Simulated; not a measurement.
# Band structure of 1T-PbO₂ monolayer

1T-PbO₂ monolayer; a = 3.399 Å in the plane. The plot shows bands calculated with the PBE functional (a plane-wave cutoff of 420 eV and 18 × 18 × 1 k-points). Zero is the top of the valence band.

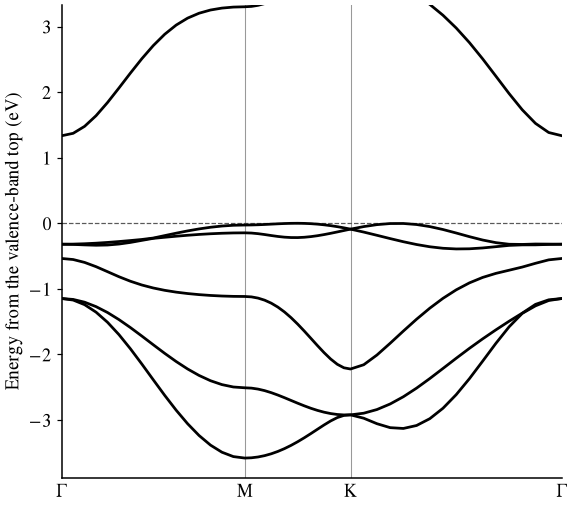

## Exercises

1. Where on the path is the highest filled state?
2. Where does the lowest empty state lie?
3. Is the gap on this path direct, and how large is it?

## Answers

1. Between M and K (about 50 % of the way from M). Another maximum, between K and Γ (about 25 % of the way from K), lies only 3 meV lower.
2. At Γ.
3. Indirect, 1.33 eV; the smallest vertical gap is 1.65 eV.

PBE as a rule gives too small a gap, so the measured one is probably larger. Spin–orbit coupling is left out.

The run (SCF, bands and DOS, PBE-D3(BJ), PbO2, 3 atoms, k-mesh 18×18×1, cutoff 420 eV) took 5.2 s on 2 threads of Intel Xeon 6975P-C (Granite Rapids), shared host.
